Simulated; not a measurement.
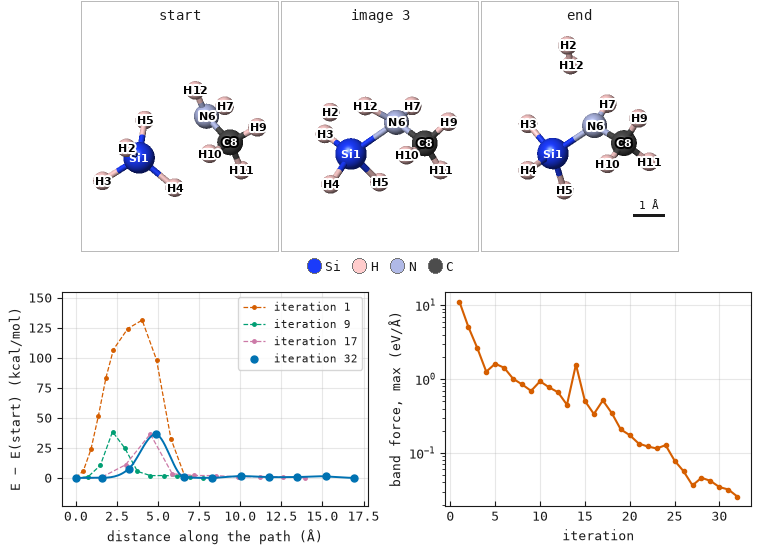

NEB run on CH₉NSi, made up at the start of SiH4 and CH5N. Images are numbered from 0 (start) to 10 (end). The plot follows the band through its iterations. A ball-and-stick model, seen at a tilt.

Level of theory: RKS PBE-D4/def2-SVP. Settings: 9 movable images; climbing image; force threshold 0.03 eV/Å; iteration limit 60; starting path through a guess of the saddle point.

Judge this run.

The run is converged, with reservations. The band converged in 32 iterations. The largest component of the band force went from 11 to 0.026 eV/Å. The climbing image converged on the top of the path. Its vibrational analysis gives one imaginary mode (1215i cm⁻¹), as a transition state must have. The first iteration put the highest image at 131.4 kcal/mol. The two ends have nearly the same energy, and the highest point, image 3, lies 36.3 kcal/mol above the start.

Limits of the set-up: the start holds two separate molecules, 2.7 Å apart at their closest, whose relative position is a soft coordinate.

Wall time of the runs: PBE-D4/def2-SVP vibrational analysis, 71 s; PBE-D4/def2-SVP path search (12 atoms), 7.2 min. They ran on 2 threads of Intel Xeon Platinum 8259CL (Skylake/Cascade Lake). The times give a sense of scale, and aren't a controlled comparison. The hosts were shared, and the program was a development build.
